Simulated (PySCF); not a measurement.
# C3H6B2: core binding energies at several levels of theory, part 2 of 3

PySCF 2.14.0. Atoms count from 0. The steps go on from the part before.

## (6) Core-electron binding energies: PBE, X2C

What the job is given:

```
{"job": {"kind": "xps", "xc": "PBE"}, "charge": 0, "multiplicity": 1}
B      2.603931     0.501739     0.239740
B      1.076781     0.132108    -0.282640
C     -0.234713     0.055918     0.537603
C     -1.582628     0.366317    -0.131945
C     -1.372236    -0.878458     0.096096
H      3.034885     1.636649     0.230721
H      3.388077    -0.351950     0.601414
H      0.975894    -0.110588    -1.476135
H     -0.189322     0.262833     1.619380
H     -2.189551     1.191483    -0.491315
H     -1.663476    -1.924152     0.085233
```

With the program's defaults for keys left out, this is: delta-SCF UKS PBE, pcX-2 on the ionised atom, pcseg-1 elsewhere, spin-free X2C.

What it wrote:

```text
ground state, core basis on atom 0 (B), 131 functions
  cycle   1  E = -167.20994118  |g| = 3.85e-01
  cycle   2  E = -167.17472398  |g| = 5.25e-01
  cycle   3  E = -167.25793699  |g| = 9.86e-02
  cycle   4  E = -167.26049030  |g| = 2.43e-02
  cycle   5  E = -167.26065421  |g| = 5.05e-03
  cycle   6  E = -167.26066028  |g| = 2.52e-03
  cycle   7  E = -167.26066161  |g| = 7.16e-04
  cycle   8  E = -167.26066298  |g| = 4.66e-04
  E(ground) = -167.26123015 Eh
hole in B 1s of atom 0
  cycle   1  E = -159.68305503  |g| = 1.15e+00
  cycle   2  E = -157.20212630  |g| = 2.14e+00
  cycle   3  E = -159.83938591  |g| = 6.06e-01
  cycle   4  E = -159.69165343  |g| = 7.24e-01
  cycle   5  E = -160.07834656  |g| = 1.67e-01
  cycle   6  E = -159.91050720  |g| = 4.76e-01
  cycle   7  E = -160.01869053  |g| = 3.18e-01
  cycle   8  E = -160.07309462  |g| = 2.15e-01
  cycle   9  E = -160.08831754  |g| = 1.73e-01
  cycle  10  E = -160.09961197  |g| = 1.35e-01
  cycle  11  E = -160.10986520  |g| = 8.66e-02
  cycle  12  E = -160.11408273  |g| = 5.26e-02
  cycle  13  E = -160.11602634  |g| = 2.46e-02
  cycle  14  E = -160.11651596  |g| = 9.00e-03
  cycle  15  E = -160.11658740  |g| = 9.60e-04
  cycle  16  E = -160.11658398  |g| = 1.96e-03
  cycle  17  E = -160.11658799  |g| = 9.52e-05
  E(ion) = -160.11717056 Eh   <S^2> = 1.0961   hole on atom = 1.000   binding energy = 194.400 eV
ground state, core basis on atom 1 (B), 131 functions
  cycle   1  E = -167.26151423  |g| = 5.50e-02
  cycle   2  E = -167.26150227  |g| = 9.68e-03
  cycle   3  E = -167.26144735  |g| = 1.65e-02
  cycle   4  E = -167.26152764  |g| = 4.61e-03
  cycle   5  E = -167.26153329  |g| = 8.74e-04
  cycle   6  E = -167.26153325  |g| = 1.65e-04
  E(ground) = -167.26205117 Eh
hole in B 1s of atom 1
  cycle   1  E = -159.69960306  |g| = 1.17e+00
  cycle   2  E = -157.56720708  |g| = 2.08e+00
  cycle   3  E = -159.89128045  |g| = 5.99e-01
  cycle   4  E = -160.08261585  |g| = 2.66e-01
  cycle   5  E = -160.12072306  |g| = 9.68e-02
  cycle   6  E = -160.12602895  |g| = 5.20e-02
  cycle   7  E = -160.12769073  |g| = 1.19e-02
  cycle   8  E = -160.12778868  |g| = 3.20e-03
  cycle   9  E = -160.12779766  |g| = 1.79e-03
  cycle  10  E = -160.12779929  |g| = 1.55e-03
  cycle  11  E = -160.12780088  |g| = 3.46e-04
  E(ion) = -160.12831930 Eh   <S^2> = 0.7873   hole on atom = 1.000   binding energy = 194.119 eV
ground state, core basis on atom 2 (C), 131 functions
  cycle   1  E = -167.26871321  |g| = 7.28e-02
  cycle   2  E = -167.26858165  |g| = 2.80e-02
  cycle   3  E = -167.26842410  |g| = 3.73e-02
  cycle   4  E = -167.26878415  |g| = 2.61e-03
  cycle   5  E = -167.26878513  |g| = 8.76e-04
  cycle   6  E = -167.26878647  |g| = 3.56e-04
  E(ground) = -167.26934746 Eh
hole in C 1s of atom 2
  cycle   1  E = -156.04686488  |g| = 1.53e+00
  cycle   2  E = -154.70530729  |g| = 2.24e+00
  cycle   3  E = -156.54042613  |g| = 4.01e-01
  cycle   4  E = -156.60037861  |g| = 1.70e-01
  cycle   5  E = -156.61518306  |g| = 5.06e-02
  cycle   6  E = -156.61658929  |g| = 5.29e-03
  cycle   7  E = -156.61660535  |g| = 2.30e-03
  cycle   8  E = -156.61660697  |g| = 1.80e-03
  cycle   9  E = -156.61660853  |g| = 4.52e-04
  E(ion) = -156.61716253 Eh   <S^2> = 0.7621   hole on atom = 1.000   binding energy = 289.861 eV
ground state, core basis on atom 3 (C), 131 functions
  cycle   1  E = -167.27062785  |g| = 7.48e-02
  cycle   2  E = -167.27008935  |g| = 5.03e-02
  cycle   3  E = -167.26934448  |g| = 7.31e-02
  cycle   4  E = -167.27070167  |g| = 1.17e-02
  cycle   5  E = -167.27073756  |g| = 9.21e-04
  cycle   6  E = -167.27073836  |g| = 2.63e-04
  E(ground) = -167.27115053 Eh
hole in C 1s of atom 3
  cycle   1  E = -156.03016134  |g| = 1.53e+00
  cycle   2  E = -152.21295210  |g| = 2.76e+00
  cycle   3  E = -154.64075921  |g| = 1.55e+00
  cycle   4  E = -156.58668764  |g| = 1.68e-01
  cycle   5  E = -156.58478708  |g| = 1.82e-01
  cycle   6  E = -156.60249974  |g| = 5.23e-02
  cycle   7  E = -156.60379990  |g| = 2.07e-02
  cycle   8  E = -156.60399762  |g| = 7.83e-03
  cycle   9  E = -156.60402960  |g| = 1.83e-03
  cycle  10  E = -156.60403227  |g| = 7.93e-04
  cycle  11  E = -156.60403345  |g| = 4.35e-04
  E(ion) = -156.60433443 Eh   <S^2> = 0.7810   hole on atom = 1.000   binding energy = 290.259 eV
```

Wall time 11 s (1 thread of Arm Neoverse V2, shared host); peak memory 0.45 GiB.

The holes in one table. −ε is the ground-state orbital energy:

```tsv
hole	stands for	environment	ΔSCF (eV)	−ε (eV)	⟨S²⟩
B1s on B0	B0	boron bonded to B, 2 H	194.40 (doubtful)	176.8	1.096
B1s on B1	B1	boron bonded to C, B, H	194.12	176.4	0.787
C1s on C2	C2	three-membered-ring carbon	289.86	269.5	0.762
C1s on C3	C3, C4	alkene CH	290.26	270.0	0.781
```

Each hole run stands for the others of its class of like atoms.

Doubtful: the ion did not converge, its hole moved, or its ⟨S²⟩ is well above 0.75.

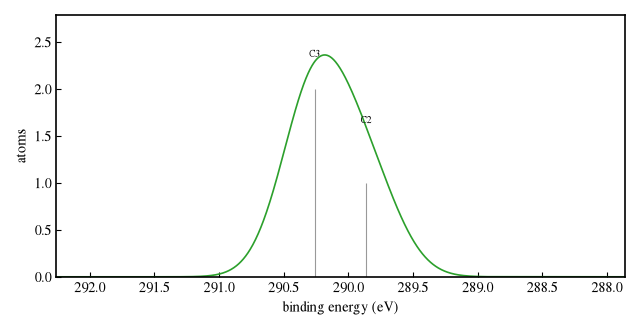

The C1s photoelectron lines, weighted by the number of atoms. Lines are broadened to a width of 0.60 eV (Gaussian).

## (7) Core-electron binding energies: HF, X2C

Settings changed since step 6:

```diff
@@ -1,2 +1,2 @@
-{"job": {"kind": "xps", "xc": "PBE"}, "charge": 0, "multiplicity": 1}
+{"job": {"kind": "xps", "xc": "HF"}, "charge": 0, "multiplicity": 1}
 B      2.603931     0.501739     0.239740
```

Level: delta-SCF UKS HF, pcX-2 on the ionised atom, pcseg-1 elsewhere, spin-free X2C.

What it wrote:

```text
ground state, core basis on atom 0 (B), 131 functions
  cycle   1  E = -166.27055904  |g| = 3.79e-01
  cycle   2  E = -166.33308536  |g| = 1.21e-01
  cycle   3  E = -166.33877005  |g| = 4.62e-02
  cycle   4  E = -166.33959088  |g| = 6.56e-03
  cycle   5  E = -166.33962001  |g| = 1.86e-03
  cycle   6  E = -166.33962355  |g| = 5.61e-04
  cycle   7  E = -166.33962386  |g| = 1.80e-04
  E(ground) = -166.33962386 Eh
hole in B 1s of atom 0
  cycle   1  E = -158.75250328  |g| = 1.13e+00
  cycle   2  E = -158.46911536  |g| = 1.03e+00
  cycle   3  E = -159.05451111  |g| = 3.72e-01
  cycle   4  E = -159.13512860  |g| = 9.60e-02
  cycle   5  E = -159.14359581  |g| = 3.62e-02
  cycle   6  E = -159.14589726  |g| = 1.11e-02
  cycle   7  E = -159.14637249  |g| = 4.62e-03
  cycle   8  E = -159.14645222  |g| = 2.37e-03
  cycle   9  E = -159.14647188  |g| = 1.14e-03
  cycle  10  E = -159.14647719  |g| = 6.60e-04
  cycle  11  E = -159.14647908  |g| = 4.36e-04
  E(ion) = -159.14647908 Eh   <S^2> = 0.7761   hole on atom = 1.000   binding energy = 195.735 eV
ground state, core basis on atom 1 (B), 131 functions
  cycle   1  E = -166.34018640  |g| = 2.05e-02
  cycle   2  E = -166.34022397  |g| = 2.13e-03
  cycle   3  E = -166.34022572  |g| = 5.35e-04
  cycle   4  E = -166.34022585  |g| = 2.06e-04
  E(ground) = -166.34022585 Eh
hole in B 1s of atom 1
  cycle   1  E = -158.76811131  |g| = 1.15e+00
  cycle   2  E = -159.03339213  |g| = 5.24e-01
  cycle   3  E = -159.16260940  |g| = 1.37e-01
  cycle   4  E = -159.17240383  |g| = 2.78e-02
  cycle   5  E = -159.17317392  |g| = 1.36e-02
  cycle   6  E = -159.17351780  |g| = 6.26e-03
  cycle   7  E = -159.17361498  |g| = 3.26e-03
  cycle   8  E = -159.17364712  |g| = 1.78e-03
  cycle   9  E = -159.17366103  |g| = 1.04e-03
  cycle  10  E = -159.17366714  |g| = 6.23e-04
  cycle  11  E = -159.17367017  |g| = 3.24e-04
  E(ion) = -159.17367017 Eh   <S^2> = 0.7852   hole on atom = 1.000   binding energy = 195.012 eV
ground state, core basis on atom 2 (C), 131 functions
  cycle   1  E = -166.35036331  |g| = 2.88e-02
  cycle   2  E = -166.35046903  |g| = 4.96e-03
  cycle   3  E = -166.35047598  |g| = 2.29e-03
  cycle   4  E = -166.35047744  |g| = 3.90e-04
  E(ground) = -166.35047744 Eh
hole in C 1s of atom 2
  cycle   1  E = -155.11613215  |g| = 1.50e+00
  cycle   2  E = -155.42489706  |g| = 8.66e-01
  cycle   3  E = -155.67593766  |g| = 1.23e-01
  cycle   4  E = -155.68261452  |g| = 2.43e-02
  cycle   5  E = -155.68327753  |g| = 1.50e-02
  cycle   6  E = -155.68370669  |g| = 8.72e-03
  cycle   7  E = -155.68393769  |g| = 2.65e-03
  cycle   8  E = -155.68395689  |g| = 7.73e-04
  cycle   9  E = -155.68395830  |g| = 2.63e-04
  E(ion) = -155.68395830 Eh   <S^2> = 0.7937   hole on atom = 1.000   binding energy = 290.251 eV
ground state, core basis on atom 3 (C), 131 functions
  cycle   1  E = -166.35178862  |g| = 2.84e-02
  cycle   2  E = -166.35187793  |g| = 5.96e-03
  cycle   3  E = -166.35188576  |g| = 3.21e-03
  cycle   4  E = -166.35188829  |g| = 4.28e-04
  E(ground) = -166.35188829 Eh
hole in C 1s of atom 3
  cycle   1  E = -155.08935584  |g| = 1.50e+00
  cycle   2  E = -155.36294038  |g| = 9.44e-01
  cycle   3  E = -155.65614183  |g| = 1.48e-01
  cycle   4  E = -155.66694575  |g| = 4.31e-02
  cycle   5  E = -155.66856445  |g| = 2.43e-02
  cycle   6  E = -155.67019447  |g| = 1.80e-02
  cycle   7  E = -155.67188858  |g| = 1.38e-02
  cycle   8  E = -155.67309008  |g| = 9.97e-03
  cycle   9  E = -155.67389997  |g| = 6.05e-03
  cycle  10  E = -155.67417733  |g| = 2.45e-03
  cycle  11  E = -155.67421005  |g| = 1.05e-03
  cycle  12  E = -155.67421425  |g| = 5.92e-04
  cycle  13  E = -155.67421542  |g| = 3.00e-04
  E(ion) = -155.67421542 Eh   <S^2> = 1.0115   hole on atom = 1.000   binding energy = 290.554 eV
```

Run time: 9.4 s. Hardware: 1 thread of Arm Neoverse V2, shared host; peak memory 0.43 GiB.

Binding energies by hole, beside the orbital energy of the ground state; the difference holds orbital relaxation and, for a density functional, its self-interaction error:

```tsv
hole	stands for	environment	ΔSCF (eV)	−ε (eV)	⟨S²⟩
B1s on B0	B0	boron bonded to B, 2 H	195.74	206.5	0.776
B1s on B1	B1	boron bonded to C, B, H	195.01	206.0	0.785
C1s on C2	C2	three-membered-ring carbon	290.25	305.7	0.794
C1s on C3	C3, C4	alkene CH	290.55 (doubtful)	306.5	1.012
```

Each hole run stands for the others of its class of like atoms.

Doubtful: the ion did not converge, its hole moved, or its ⟨S²⟩ is well above 0.75.

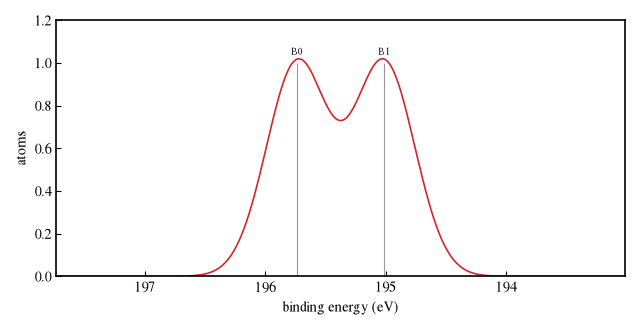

The B1s photoelectron lines, weighted by the number of atoms. Lines are broadened to a width of 0.60 eV (Gaussian).

## (8) Core holes by ΔSCF: SCAN, X2C

Settings changed since step 7:

```diff
@@ -1,2 +1,2 @@
-{"job": {"kind": "xps", "xc": "HF"}, "charge": 0, "multiplicity": 1}
+{"job": {"kind": "xps", "basis": "pcX-1"}, "charge": 0, "multiplicity": 1}
 B      2.603931     0.501739     0.239740
```

With the program's defaults for keys left out, this is: delta-SCF UKS SCAN, pcX-1 on the ionised atom, pcseg-1 elsewhere, spin-free X2C.

What it wrote:

```text
ground state, core basis on atom 0 (B), 110 functions
  cycle   1  E = -167.35129639  |g| = 3.56e-01
  cycle   2  E = -167.33770282  |g| = 4.28e-01
  cycle   3  E = -167.39183702  |g| = 7.01e-02
  cycle   4  E = -167.39315686  |g| = 1.81e-02
  cycle   5  E = -167.39324619  |g| = 5.04e-03
  cycle   6  E = -167.39325052  |g| = 3.05e-03
  cycle   7  E = -167.39325352  |g| = 1.22e-03
  cycle   8  E = -167.39325313  |g| = 5.47e-04
  cycle   9  E = -167.39325426  |g| = 4.53e-05
  E(ground) = -167.40174719 Eh
hole in B 1s of atom 0
  cycle   1  E = -159.80050495  |g| = 1.14e+00
  cycle   2  E = -157.73789715  |g| = 1.93e+00
  cycle   3  E = -159.95422510  |g| = 5.89e-01
  cycle   4  E = -160.13748332  |g| = 3.46e-01
  cycle   5  E = -160.21262220  |g| = 8.51e-02
  cycle   6  E = -160.19216867  |g| = 1.91e-01
  cycle   7  E = -160.21471075  |g| = 1.02e-01
  cycle   8  E = -160.21555958  |g| = 9.45e-02
  cycle   9  E = -160.22030317  |g| = 5.69e-02
  cycle  10  E = -160.22296213  |g| = 1.11e-02
  cycle  11  E = -160.22305071  |g| = 2.52e-03
  cycle  12  E = -160.22305509  |g| = 1.32e-03
  cycle  13  E = -160.22305537  |g| = 6.33e-04
  cycle  14  E = -160.22305586  |g| = 3.07e-04
  E(ion) = -160.23111804 Eh   <S^2> = 1.2414   hole on atom = 1.000   binding energy = 195.123 eV
ground state, core basis on atom 1 (B), 110 functions
  cycle   1  E = -167.39337042  |g| = 2.25e-02
  cycle   2  E = -167.39336250  |g| = 1.39e-02
  cycle   3  E = -167.39340590  |g| = 6.70e-03
  cycle   4  E = -167.39342072  |g| = 1.67e-03
  cycle   5  E = -167.39342107  |g| = 5.10e-04
  cycle   6  E = -167.39342070  |g| = 2.86e-04
  E(ground) = -167.40182283 Eh
hole in B 1s of atom 1
  cycle   1  E = -159.81556233  |g| = 1.16e+00
  cycle   2  E = -158.01613007  |g| = 1.89e+00
  cycle   3  E = -160.00320369  |g| = 5.84e-01
  cycle   4  E = -160.21000936  |g| = 1.94e-01
  cycle   5  E = -160.22951695  |g| = 6.17e-02
  cycle   6  E = -160.23164752  |g| = 3.03e-02
  cycle   7  E = -160.23227775  |g| = 1.22e-02
  cycle   8  E = -160.23238459  |g| = 5.33e-03
  cycle   9  E = -160.23241433  |g| = 3.21e-03
  cycle  10  E = -160.23242202  |g| = 2.76e-03
  cycle  11  E = -160.23243074  |g| = 6.85e-04
  cycle  12  E = -160.23243051  |g| = 2.07e-04
  E(ion) = -160.24063316 Eh   <S^2> = 0.8038   hole on atom = 1.000   binding energy = 194.866 eV
ground state, core basis on atom 2 (C), 110 functions
  cycle   1  E = -167.39486760  |g| = 2.91e-02
  cycle   2  E = -167.39467684  |g| = 3.73e-02
  cycle   3  E = -167.39500777  |g| = 4.98e-03
  cycle   4  E = -167.39501355  |g| = 1.74e-03
  cycle   5  E = -167.39501377  |g| = 6.52e-04
  cycle   6  E = -167.39501523  |g| = 2.21e-04
  E(ground) = -167.40210702 Eh
hole in C 1s of atom 2
  cycle   1  E = -156.14378938  |g| = 1.51e+00
  cycle   2  E = -155.25910957  |g| = 1.94e+00
  cycle   3  E = -156.64903930  |g| = 3.92e-01
  cycle   4  E = -156.70912998  |g| = 1.23e-01
  cycle   5  E = -156.71631292  |g| = 4.26e-02
  cycle   6  E = -156.71728863  |g| = 6.14e-03
  cycle   7  E = -156.71732037  |g| = 3.87e-03
  cycle   8  E = -156.71732845  |g| = 3.75e-03
  cycle   9  E = -156.71733698  |g| = 1.43e-03
  cycle  10  E = -156.71733880  |g| = 3.23e-04
  E(ion) = -156.72298753 Eh   <S^2> = 0.7728   hole on atom = 1.000   binding energy = 290.594 eV
ground state, core basis on atom 3 (C), 110 functions
  cycle   1  E = -167.39536251  |g| = 4.55e-02
  cycle   2  E = -167.39394653  |g| = 8.60e-02
  cycle   3  E = -167.39577991  |g| = 1.49e-02
  cycle   4  E = -167.39583141  |g| = 6.04e-03
  cycle   5  E = -167.39584035  |g| = 1.12e-03
  cycle   6  E = -167.39584168  |g| = 2.20e-04
  E(ground) = -167.40340829 Eh
hole in C 1s of atom 3
  cycle   1  E = -156.12208269  |g| = 1.51e+00
  cycle   2  E = -153.40072547  |g| = 2.35e+00
  cycle   3  E = -155.57068516  |g| = 1.23e+00
  cycle   4  E = -156.68635609  |g| = 1.71e-01
  cycle   5  E = -156.68516340  |g| = 1.83e-01
  cycle   6  E = -156.70128734  |g| = 3.00e-02
  cycle   7  E = -156.70186362  |g| = 9.38e-03
  cycle   8  E = -156.70197038  |g| = 5.51e-03
  cycle   9  E = -156.70202281  |g| = 3.52e-03
  cycle  10  E = -156.70205112  |g| = 3.05e-03
  cycle  11  E = -156.70206283  |g| = 1.23e-03
  cycle  12  E = -156.70206712  |g| = 6.89e-04
  cycle  13  E = -156.70206872  |g| = 2.03e-04
  E(ion) = -156.70878731 Eh   <S^2> = 0.8235   hole on atom = 1.000   binding energy = 291.015 eV
```

Wall time 15 s (1 thread of Arm Neoverse V2, shared host); peak memory 0.42 GiB.

Binding energies by hole, beside the orbital energy of the ground state; the difference holds orbital relaxation and, for a density functional, its self-interaction error:

```tsv
hole	stands for	environment	ΔSCF (eV)	−ε (eV)	⟨S²⟩
B1s on B0	B0	boron bonded to B, 2 H	195.12 (doubtful)	179.7	1.241
B1s on B1	B1	boron bonded to C, B, H	194.87	179.3	0.804
C1s on C2	C2	three-membered-ring carbon	290.59	273.8	0.773
C1s on C3	C3, C4	alkene CH	291.02	274.4	0.823
```

Each hole run stands for the others of its class of like atoms.

Doubtful: the ion did not converge, its hole moved, or its ⟨S²⟩ is well above 0.75.

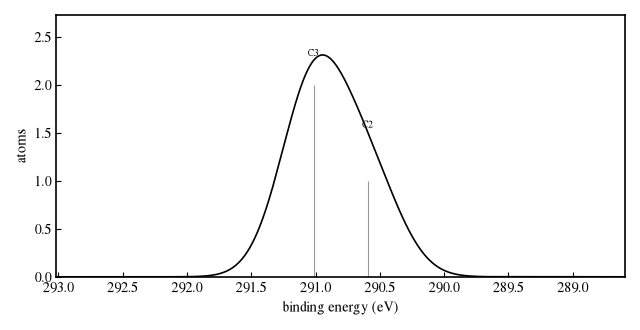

The C1s photoelectron lines, weighted by the number of atoms. Lines are broadened to a width of 0.60 eV (Gaussian).

## (9) Core-electron binding energies: SCAN, X2C

Settings changed since step 8:

```diff
@@ -1,2 +1,2 @@
-{"job": {"kind": "xps", "basis": "pcX-1"}, "charge": 0, "multiplicity": 1}
+{"job": {"kind": "xps", "basis": "def2-TZVP"}, "charge": 0, "multiplicity": 1}
 B      2.603931     0.501739     0.239740
```

Method: delta-SCF UKS SCAN, def2-TZVP on the ionised atom, pcseg-1 elsewhere, spin-free X2C.

What it wrote:

```text
ground state, core basis on atom 0 (B), 117 functions
  cycle   1  E = -167.36176173  |g| = 3.60e-01
  cycle   2  E = -167.34799922  |g| = 4.31e-01
  cycle   3  E = -167.40304871  |g| = 7.13e-02
  cycle   4  E = -167.40440724  |g| = 1.94e-02
  cycle   5  E = -167.40451110  |g| = 5.10e-03
  cycle   6  E = -167.40451719  |g| = 3.03e-03
  cycle   7  E = -167.40451933  |g| = 1.19e-03
  cycle   8  E = -167.40451942  |g| = 5.40e-04
  cycle   9  E = -167.40451863  |g| = 5.04e-05
  E(ground) = -167.41281799 Eh
hole in B 1s of atom 0
  cycle   1  E = -159.80808986  |g| = 1.12e+00
  cycle   2  E = -157.78332630  |g| = 1.79e+00
  cycle   3  E = -159.90784273  |g| = 6.34e-01
  cycle   4  E = -160.18901981  |g| = 1.72e-01
  cycle   5  E = -160.09307261  |g| = 3.79e-01
  cycle   6  E = -160.21209393  |g| = 8.43e-02
  cycle   7  E = -160.19542565  |g| = 1.65e-01
  cycle   8  E = -160.20302191  |g| = 1.37e-01
  cycle   9  E = -160.21202307  |g| = 8.84e-02
  cycle  10  E = -160.21879073  |g| = 9.57e-03
  cycle  11  E = -160.21885574  |g| = 4.55e-03
  cycle  12  E = -160.21885945  |g| = 3.86e-03
  cycle  13  E = -160.21887115  |g| = 8.74e-04
  cycle  14  E = -160.21887168  |g| = 2.06e-04
  E(ion) = -160.22724670 Eh   <S^2> = 1.2352   hole on atom = 1.000   binding energy = 195.529 eV
ground state, core basis on atom 1 (B), 117 functions
  cycle   1  E = -167.40547145  |g| = 2.80e-02
  cycle   2  E = -167.40541517  |g| = 2.58e-02
  cycle   3  E = -167.40561016  |g| = 6.22e-03
  cycle   4  E = -167.40562178  |g| = 2.05e-03
  cycle   5  E = -167.40562303  |g| = 4.07e-04
  E(ground) = -167.41390569 Eh
hole in B 1s of atom 1
  cycle   1  E = -159.82480189  |g| = 1.14e+00
  cycle   2  E = -158.07510388  |g| = 1.75e+00
  cycle   3  E = -159.95771751  |g| = 6.36e-01
  cycle   4  E = -160.21386412  |g| = 1.67e-01
  cycle   5  E = -160.22713924  |g| = 7.40e-02
  cycle   6  E = -160.23060729  |g| = 1.69e-02
  cycle   7  E = -160.23087140  |g| = 7.85e-03
  cycle   8  E = -160.23091496  |g| = 7.69e-03
  cycle   9  E = -160.23096286  |g| = 3.08e-03
  cycle  10  E = -160.23098055  |g| = 9.44e-04
  cycle  11  E = -160.23098265  |g| = 4.31e-04
  E(ion) = -160.23966133 Eh   <S^2> = 0.7980   hole on atom = 1.000   binding energy = 195.221 eV
ground state, core basis on atom 2 (C), 117 functions
  cycle   1  E = -167.41404267  |g| = 1.75e-02
  cycle   2  E = -167.41396089  |g| = 2.35e-02
  cycle   3  E = -167.41412028  |g| = 3.31e-03
  cycle   4  E = -167.41412135  |g| = 2.08e-03
  cycle   5  E = -167.41412264  |g| = 8.69e-04
  cycle   6  E = -167.41412313  |g| = 2.01e-04
  E(ground) = -167.42188428 Eh
hole in C 1s of atom 2
  cycle   1  E = -156.16180473  |g| = 1.48e+00
  cycle   2  E = -155.29822182  |g| = 1.81e+00
  cycle   3  E = -156.62900135  |g| = 4.44e-01
  cycle   4  E = -156.71436346  |g| = 1.17e-01
  cycle   5  E = -156.72124774  |g| = 4.32e-02
  cycle   6  E = -156.72227284  |g| = 6.69e-03
  cycle   7  E = -156.72231101  |g| = 3.83e-03
  cycle   8  E = -156.72231811  |g| = 4.10e-03
  cycle   9  E = -156.72232897  |g| = 1.37e-03
  cycle  10  E = -156.72233075  |g| = 3.81e-04
  E(ion) = -156.72828139 Eh   <S^2> = 0.7718   hole on atom = 1.000   binding energy = 290.988 eV
ground state, core basis on atom 3 (C), 117 functions
  cycle   1  E = -167.41563596  |g| = 2.12e-02
  cycle   2  E = -167.41532312  |g| = 4.03e-02
  cycle   3  E = -167.41573761  |g| = 6.78e-03
  cycle   4  E = -167.41574625  |g| = 3.78e-03
  cycle   5  E = -167.41574995  |g| = 4.69e-04
  E(ground) = -167.42380097 Eh
hole in C 1s of atom 3
  cycle   1  E = -156.14148744  |g| = 1.47e+00
  cycle   2  E = -153.41922809  |g| = 2.22e+00
  cycle   3  E = -154.53442629  |g| = 1.65e+00
  cycle   4  E = -156.68500044  |g| = 1.78e-01
  cycle   5  E = -156.68185600  |g| = 2.17e-01
  cycle   6  E = -156.70682940  |g| = 4.40e-02
  cycle   7  E = -156.70777059  |g| = 2.05e-02
  cycle   8  E = -156.70804181  |g| = 8.75e-03
  cycle   9  E = -156.70814307  |g| = 5.02e-03
  cycle  10  E = -156.70821310  |g| = 2.94e-03
  cycle  11  E = -156.70823903  |g| = 1.68e-03
  cycle  12  E = -156.70824561  |g| = 8.78e-04
  cycle  13  E = -156.70824782  |g| = 3.97e-04
  E(ion) = -156.71489719 Eh   <S^2> = 0.8250   hole on atom = 1.000   binding energy = 291.404 eV
```

Wall time 17 s (1 thread of Arm Neoverse V2, shared host); peak memory 0.42 GiB.

Binding energies by hole, beside the orbital energy of the ground state; the difference holds orbital relaxation and, for a density functional, its self-interaction error:

```tsv
hole	stands for	environment	ΔSCF (eV)	−ε (eV)	⟨S²⟩
B1s on B0	B0	boron bonded to B, 2 H	195.53 (doubtful)	179.8	1.235
B1s on B1	B1	boron bonded to C, B, H	195.22	179.4	0.798
C1s on C2	C2	three-membered-ring carbon	290.99	273.8	0.772
C1s on C3	C3, C4	alkene CH	291.40	274.4	0.825
```

Each hole run stands for the others of its class of like atoms.

Doubtful: the ion did not converge, its hole moved, or its ⟨S²⟩ is well above 0.75.

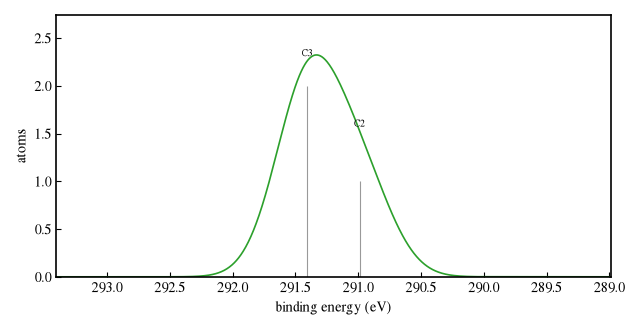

The C1s photoelectron lines, weighted by the number of atoms. Lines are broadened to a width of 0.60 eV (Gaussian).

[end of part 2 of 3]
